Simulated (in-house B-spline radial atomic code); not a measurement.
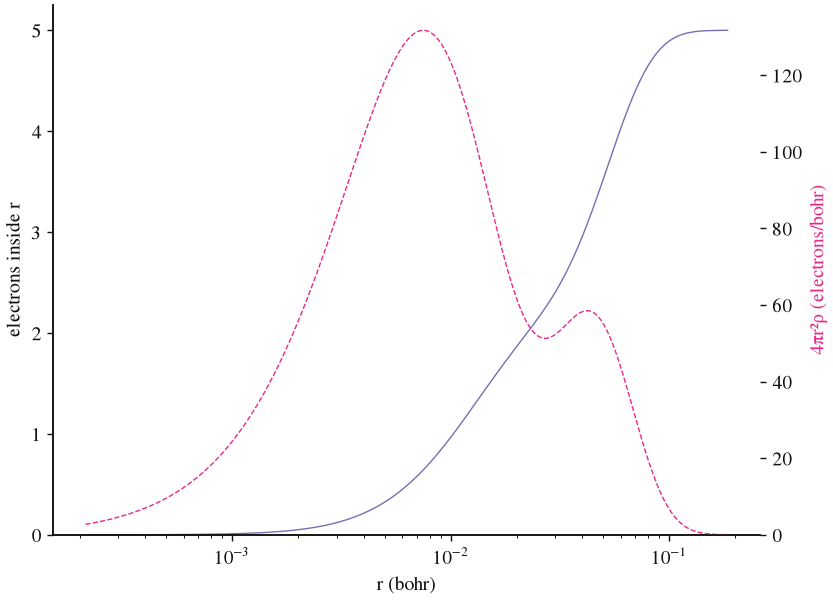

Pu⁸⁹⁺ (Z = 94, 5 electrons) in the configuration [He] 2s2 2p1 (open shells shared over both j by 2j + 1). The calculation used an in-house B-spline radial code at this level: Dirac-Coulomb BLYP, spherical fractional occupations, Fermi nucleus, basis-set limit.

The plot shows the number of electrons inside radius r (solid) and the radial density 4πr²ρ (dashed).

Question: Describe it and give its main numbers.

Answer: The count levels off at 5 electrons. Half of them lie within 0.0319 bohr, 90 % within 0.0735 bohr and 99 % within 0.112 bohr. The radial density has a minimum at 0.027 bohr, where the count stands at 2.2; this parts the shells that the density resolves.

Timing: the run behind this took 0.21 s (wall time) on one thread (processor not recorded).
